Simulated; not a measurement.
# Mo2N: single-point calculation

The run: single-point calculation of Mo2N (slab, 6 atoms in the cell). Method and program: DFT, PBE, dispersion d3bj, plane waves, PAW, no spin polarisation.

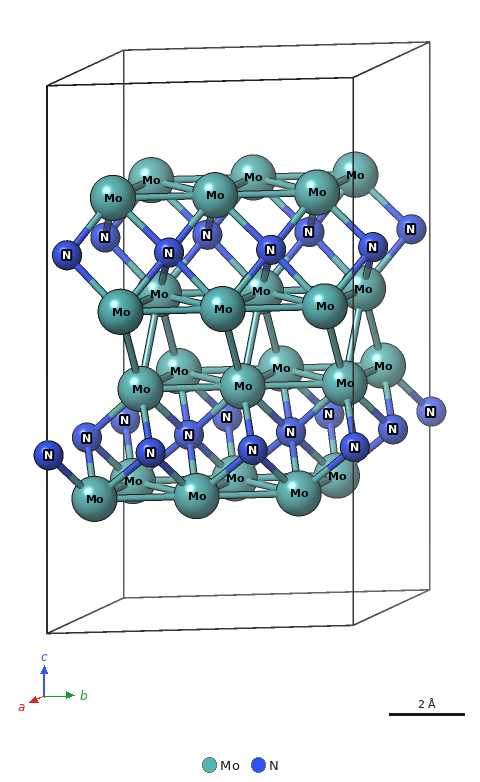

Fig. 1: The input geometry (ball-and-stick view of the 2 × 3 repeat of the cell, with the vacuum cut short, seen slightly off an axis). An atom can appear more than once, as a periodic image. Near neighbours in the periodic cell (some may lie outside the picture): Mo has 8 Mo at 2.73 to 2.77 Å and 3 N at 2.12 to 2.17 Å; Mo has 6 Mo at 2.77 Å and 3 N at 2.10 to 2.13 Å; N has 6 Mo at 2.10 to 2.17 Å.

**Input file**
```yaml
crystal:
  lattice:
    - [2.7716423257, 0.0, 0.0]
    - [-1.3858211628, 2.4003126643, 0.0]
    - [0.0, 0.0, 43.8846779393]
  atoms:
    - { symbol: Mo, position: [0.3333333334, 0.6666666667, 0.4732096913] }
    - { symbol: Mo, position: [0.6709746837, 0.3419493675, 0.4089951169] }
    - { symbol: "N", position: [0.0097790711, 0.0195581421, 0.4404216401] }
    - { symbol: Mo, position: [0.1666666666, 0.3333333333, 0.5910026339] }
    - { symbol: Mo, position: [0.8285434954, 0.6570869907, 0.5268094584] }
    - { symbol: "N", position: [0.505327298, 0.010654596, 0.5595614594] }
  periodic: [true, true, false]
basis:
  ecutwfc: 420
kpoints:
  mp_grid: { grid: [18, 18, 1] }
hamiltonian:
  xc: pbe
  dispersion: d3bj
scf:
  occupations: { method: gaussian, width: 0.1 }
  n_extra_bands: 16
output:
  forces: true
  eigenvalues: true
  stress: true
```

Machine: 2 threads of AMD EPYC (Zen 3), 32 GiB of memory available, shared host.

Command:
```bash
dft run input.yaml --threads 2 --pin off --max-ram 5120MiB --backend cpu --events-out ev --progress --plain --runs-dir out
```

**Output**
```
scf.n_extra_bands = 16 over 33 filled bands (N_el = 66.0): the run solves 49 bands
Engine: dft, x86_64-unknown-linux-gnu
Pseudopotentials: kind: paw
Pseudopotential: Mo, paw, valence charge 14, recommended cutoff 420 eV (normal), Mo.paw
Pseudopotential: N, paw, valence charge 5, recommended cutoff 420 eV (normal), N.paw
Functional definition: PBE
  parameter kappa = 0.804
  parameter beta = 0.06672455060314922
  exchange = pbe_x(kappa = kappa, mu = beta*pi^2/3)
  correlation = pbe_c(beta = beta)
Crystal: 6 atoms, lattice volume = 291.956 Å³
Basis set: ecut = 420 eV, 5763 PW (Γ), exchange–correlation on 40×40×600 points (8 copies of the dense FFT grid, shifted against one another)
Bands: 49, of which v1, the nominal top of the filled ones, is band 33 counted from 1 (32 counted from 0)
Symmetry: 2 space group operations
Space group: Cm (ITA 8), of the structure as read, at distance tolerance 6.6e-5 Å
k-points: 91 of 324 (time reversal used)
Non-local potential: Mo, projectors of the file, l = 0: 3, l = 1: 2, l = 2: 2, l = 3: 1
Non-local potential: N, projectors of the file, l = 0: 2, l = 1: 2, l = 2: 1
PAW form: soft (Blöchl's): semilocal exchange-correlation on the pseudo side does not see the compensation charge
PAW one-centre angular grid: Mo, 590 points (default); XC on 64 Gauss nodes
PAW one-centre angular grid: N, 110 points (default); XC on 64 Gauss nodes
Initial density: superposition of atomic densities (neutral atoms: chi_scale 0, normalization atom), corrected by the library's trained network
Initial wavefunctions: pseudopotential atomic-orbital guess
Functional: x = pbe(κ = 0.804, μ = 0.2195149727645171), c = pbe(β = 0.06672455060314922)
SCF iter   1: F=—  HF=-20592.901250 eV  |F-HF|=—  |Δ(HF+E_count)|=         —  Δρ=1.04e-2  dr2=3.55e0  ethr=1.77e-3  ⟨swp⟩=14.2  Hψ=34840  notcnv=0  defer=166
preconditioner: auto → LDOS  [metal: Δε(μ)=0.005 eV  Ē_g=8.940 eV  σ=0.100 eV  W_gap=0.03  n_scr=28 (ndim 8)  ℏωp=12.7 eV  f_vac=0.717  D(μ)=5.76/eV (n_scr^D=26)  β→1.0]
SCF iter   2: F=—  HF=-20592.808226 eV  |F-HF|=—  |Δ(HF+E_count)|=   9.30e-2  Δρ=3.31e-3  dr2=9.40e-2  ethr=1.77e-3  ⟨swp⟩=2.2  Hψ=6006  notcnv=0  defer=675
SCF iter   3: F=—  HF=-20592.806568 eV  |F-HF|=—  |Δ(HF+E_count)|=   1.66e-3  Δρ=1.23e-3  dr2=2.00e-2  ethr=1.42e-4  ⟨swp⟩=3.7  Hψ=8525  notcnv=0  defer=712
SCF iter   4: F=—  HF=-20592.805134 eV  |F-HF|=—  |Δ(HF+E_count)|=   1.43e-3  Δρ=4.15e-4  dr2=6.20e-4  ethr=3.03e-5  ⟨swp⟩=4.1  Hψ=8425  notcnv=0  defer=712
SCF iter   5: F=—  HF=-20592.805068 eV  |F-HF|=—  |Δ(HF+E_count)|=   6.69e-5  Δρ=1.42e-4  dr2=1.06e-4  ethr=9.39e-7  ⟨swp⟩=3.8  Hψ=9323  notcnv=0  defer=712
SCF iter   6: F=—  HF=-20592.805056 eV  |F-HF|=—  |Δ(HF+E_count)|=   1.11e-5  Δρ=4.30e-5  dr2=1.23e-5  ethr=1.60e-7  ⟨swp⟩=3.6  Hψ=8220  notcnv=0  defer=712
SCF iter   7: F=—  HF=-20592.805031 eV  |F-HF|=—  |Δ(HF+E_count)|=   2.54e-5  Δρ=8.15e-6  dr2=7.13e-7  ethr=1.87e-8  ⟨swp⟩=3.5  Hψ=8351  notcnv=0  defer=657
SCF iter   8: F=-20592.805031 eV  HF=-20592.805031 eV  |F-HF|=6.36e-8  |Δ(HF+E_count)|=   3.72e-8  Δρ=3.74e-6  dr2=7.11e-8  ethr=1.52e-10  ⟨swp⟩=26.7  Hψ=37349  notcnv=0
SCF 1 converged in 8 iterations: F = -20592.805031 eV  dr2 = 7.11e-8
  greatest PAW one-centre occupation: 0.998 electrons in one spin orbital (limit 2), on the Mo atom at site 0 (counted from 0), in its partial waves of l = 0
```

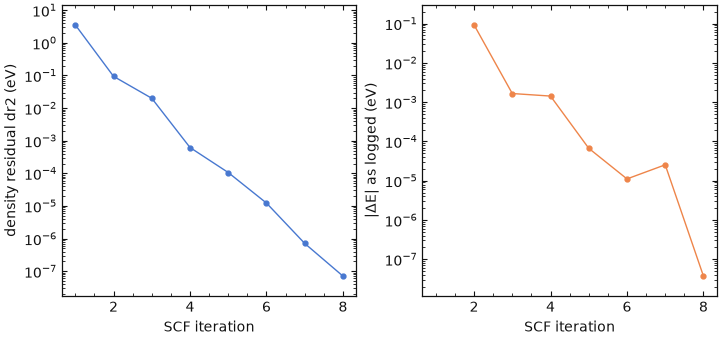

Fig. 2: Convergence of the self-consistent field: density residual dr2 and size of the energy change against the SCF iteration. The residual falls at every step.

```
SCF converged after 8 iterations
Free energy (F): -20592.805031 eV
Harris-Foulkes:  -20592.805031 eV  (|F-HF|=6.36e-8)
Internal energy: -20592.776420 eV  (E = F + TS)
E sigma→0 (E₀):  -20592.790725 eV
Entropy (-TS):   -0.028611 eV (-4.769 meV/atom)
Fermi energy:    -5.048697 eV
--- Per-component energies (eV) ---
  E_band       = -1859.540941
  E_kinetic    = 2034.250333
  E_local      = -453164.971894  (includes V_loc(G=0)·N_el)
  E_nonlocal   = 663.432881
  E_hartree    = 225146.101247
  E_xc         = -855.087383
  E_vxc        = -1070.301314  (∫ρ·V_xc dr)
  E_paw        = -13059.890681  (= ΣΔE_a)
  E_vpaw       = -614.104090  (= ΣTr[D̂ρ^β])
  E_aug_tail   = 0.000408  (compensation charges beyond the density's cutoff)
  E_ewald      = 218646.094777
  E_disp       = -2.706107  (pairwise vdW)
  E_smearing   = -0.028611  (= −TS)
  E_closure    = 0.000000  (closes the sum)
  Σ components = -20592.805031   (vs F -20592.805031, Δ=0.00e0)
--- Forces (eV/Å), atoms counted from 1 ---
  atom   1  Mo     0.00000000     0.01702622    -0.00358991
  atom   2  Mo    -0.00000000    -0.00095789     0.00104856
  atom   3  N      0.00000000     0.00112810    -0.00038292
  atom   4  Mo    -0.00000000    -0.01761587    -0.00112384
  atom   5  Mo    -0.00000000    -0.00030188     0.00375576
  atom   6  N      0.00000000     0.00075891     0.00031837
  max |Σ_I F_I| component: 3.76e-5 eV/Å
--- 2D stress c σ (N/m, compression-positive) ---
       13.632875      -0.000000       0.000000
       -0.000000       6.555969       0.000000
        0.000000       0.000000       0.000000
  P = ½ c Tr σ = 10.0944 N/m
--- Band table (eV; the first three rows and the last of 91) ---
  k-point 0: bands = ["-66.6771", "-66.5979", "-66.5912", "-66.5530", "-41.2405", "-40.9518", "-40.8183", "-40.4114", "-40.1076", "-40.1075", "-40.0618", "-39.9638", "-39.9605", "-39.9564", "-39.9559", "-39.9508", "-22.0924", "-22.0006", "-13.1643", "-12.9183", "-9.7794", "-9.6961", "-9.6734", "-9.5985", "-9.5010", "-9.3760", "-7.6235", "-6.5539", "-6.5147", "-6.3725", "-6.1948", "-6.0267", "-6.0211", "-5.6573", "-5.6079", "-5.0878", "-4.7670", "-4.6177", "-4.6088", "-4.5353", "-4.1644", "-3.8814", "-3.4005", "-1.6902 (-1.6902°)", "-1.4823 (-1.4823°)", "-1.1495 (-1.1494°)", "-0.8590 (-0.8590°)", "-0.4399", "-0.3944"]
  k-point 1: bands = ["-66.6710", "-66.5920", "-66.5855", "-66.5475", "-41.2306", "-40.9443", "-40.8131", "-40.4085", "-40.1496", "-40.1168", "-40.0986", "-39.9960", "-39.9954", "-39.9735", "-39.9692", "-39.9585", "-22.0582", "-21.9706", "-13.0702", "-12.8395", "-9.9135", "-9.8716", "-9.6889", "-9.5932", "-9.3789", "-9.3536", "-7.5922", "-6.7577", "-6.6689", "-6.4545", "-6.0906", "-6.0186", "-6.0163", "-5.6762", "-5.5851", "-5.1815", "-4.8136", "-4.7430", "-4.5719", "-4.5079", "-3.7608", "-3.6339", "-3.3309", "-1.6485 (-1.6485°)", "-1.5690 (-1.5690°)", "-1.2519 (-1.2519°)", "-0.8278 (-0.8278°)", "-0.3417", "-0.3039"]
  k-point 2: bands = ["-66.6534", "-66.5752", "-66.5691", "-66.5316", "-41.2022", "-40.9228", "-40.7982", "-40.4025", "-40.2697", "-40.2015", "-40.1433", "-40.1089", "-40.1073", "-40.0011", "-39.9942", "-39.9812", "-21.9616", "-21.8854", "-12.8131", "-12.6283", "-10.4096", "-10.2378", "-9.6828", "-9.5889", "-9.1816", "-9.1718", "-7.6266", "-7.1747", "-7.1488", "-6.1673", "-6.1520", "-6.1089", "-5.7828", "-5.6828", "-5.4615", "-5.2769", "-4.9510", "-4.8465", "-4.5998", "-4.3455", "-3.1941", "-3.1190", "-3.0152", "-1.7018", "-1.5278 (-1.5278°)", "-1.4530 (-1.4530°)", "-0.7313 (-0.7313°)", "-0.0669", "-0.0354"]
  k-point 90: bands = ["-66.4248", "-66.4163", "-66.3988", "-66.3984", "-41.1736", "-41.1474", "-41.0041", "-40.9899", "-40.6802", "-40.6783", "-40.6163", "-40.5899", "-40.5055", "-40.5011", "-40.4652", "-40.4232", "-21.0480", "-21.0253", "-12.6742", "-12.6605", "-12.0005", "-11.8932", "-11.4683", "-11.2585", "-8.5370", "-8.1131", "-7.5137", "-7.3480", "-7.1046", "-6.7254", "-6.4262", "-6.2022", "-5.0900", "-4.7026", "-3.9775", "-3.9146", "-3.0748", "-2.6820", "-2.3400", "-2.1245", "-1.7209", "-1.2776", "-0.4577", "-0.3994", "1.5713", "1.9236", "2.5672", "4.3416", "4.6029"]
  ° read free of the cell's end (the report's vacuum.weakly_bound_levels)
```

**Results in brief**

```tsv
quantity	value
outcome	converged
electrons treated	66
free energy	−20592.8050 eV
Fermi energy	−5.049 eV
gap on the k-point mesh	none (metallic)
largest force (length of the vector)	0.018 eV/Å
wall time	46 s (CPU time 91 s)
peak memory	1.2 GiB
```

**Notes**

Settings chosen away from the usual ones: scf.n_extra_bands set to 16.
